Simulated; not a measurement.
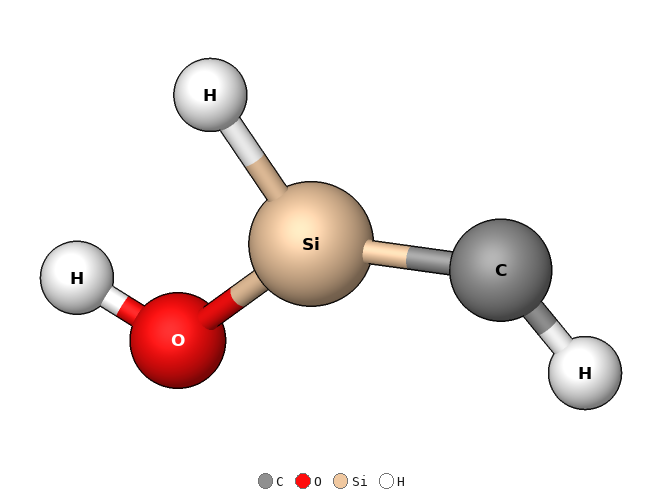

State: charge −1, singlet. Computed geometry: PBE0-D4/def2-TZVPD optimisation. No frequency run is at hand to confirm it as a minimum. Level of theory: RHF-CCSD(T), frozen core/def2-TZVPPD.

Predict the main results.

The species is CH3OSi(-).
- T1 diagnostic: 0.022

The CCSD(T)/def2-TZVPPD run behind this (6 atoms in its input) needed 27 s (wall time) on 2 threads of Arm Neoverse V1. The host was shared, so the time is rough. The program was a development build.
